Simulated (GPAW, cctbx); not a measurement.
# What bonds do to a routine refinement of HfPbO₃

HfPbO₃ in the cubic space group Pm3̄m; a = 4.170 Å. X-ray intensities were simulated from a PBE density from GPAW (a 550 eV cutoff and 5 × 5 × 5 k-points), with known thermal motion and noise (60,000 counts for the strongest reflection, and 1.5 % on top), and then refined in cctbx with spherical atoms, as is usual. The goodness of fit tells how far the misfit exceeds the noise, for three ranges of the data; d is the spacing of the reflecting planes.

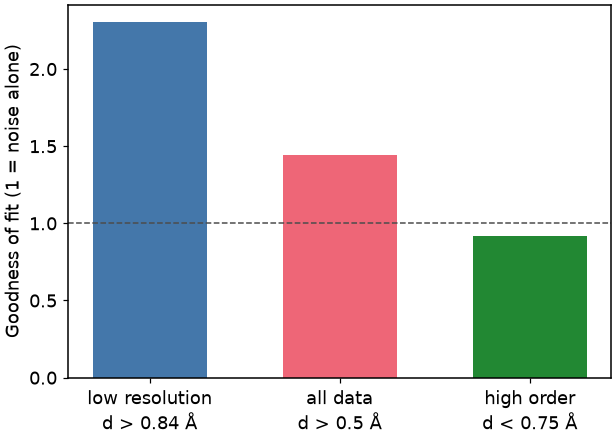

With the low-resolution data alone the goodness of fit is 2.3, with the high-order data 0.9. The shared and shifted outer electrons show at low angles; at high angles the cores do nearly all of the scattering, and they stay spherical. In all three fits the displacement parameters stay within 5 % or three standard uncertainties of the true ones.

Wall times of the underlying runs (HfPbO3), on shared hosts:

| program | run | level | atoms | k-mesh | cutoff | hardware | runs | wall time |
| --- | --- | --- | --- | --- | --- | --- | --- | --- |
| GPAW | SCF and density | PBE | 5 | 5×5×5 | 550 eV | 4 MPI ranks of Arm Neoverse V2 | 1 | 7.4 s |
| cctbx | simulated reflections | – | – | – | – | 1 thread of Arm Neoverse V2 | 1 | 0.22 s |
| cctbx | refinement | – | – | – | – | 1 thread of Arm Neoverse V2 | 3 | 0.31 to 0.36 s each |

Each time is that of one step. Some steps read the files of earlier runs, which need not all be listed here.
